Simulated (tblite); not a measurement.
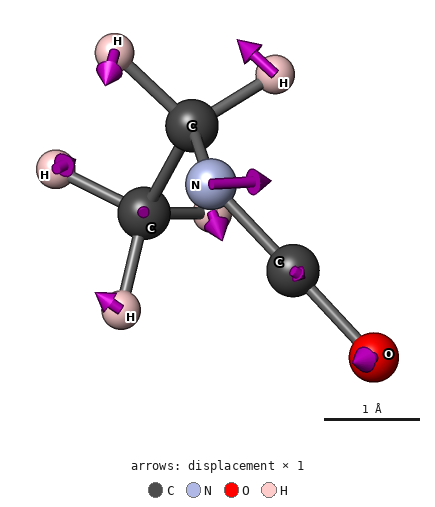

This is a relaxation of C$_{3}$H$_{5}$NO. The starting structure is drawn; purple arrows show the displacements, at their true length. The two geometries are superimposed by the best rigid fit.

A ball-and-stick model, seen from a free direction.

Theory: GFN2-xTB geometry optimisation, gas phase (tblite 0.8.0). 

Question: Which element moves most?

Answer: Nitrogen: up to 0.77 Å, against 0.56 Å for hydrogen.

Question: Describe the change and its energy.

Answer: The largest move after the best rigid fit is that of the N atom, 0.77 Å. By element the largest moves are N 0.77 Å, H 0.56 Å, O 0.40 Å, C 0.18 Å. Among the contacts that change: C–O 1.259 → 1.160 Å, C–N 1.262 → 1.186 Å, C–H 1.139 → 1.087 Å, C–C 1.495 → 1.525 Å. Among the angles between lasting bonds that change: C–N–C 120.2° → 145.6°, N–C–O 179.1° → 169.5°, N–C–H 114.3° → 106.7°. Among other motions, groups turn about C–N by about 85°, C–C by about 50°. After 66 geometry steps the energy has fallen by 115.4 kJ/mol.
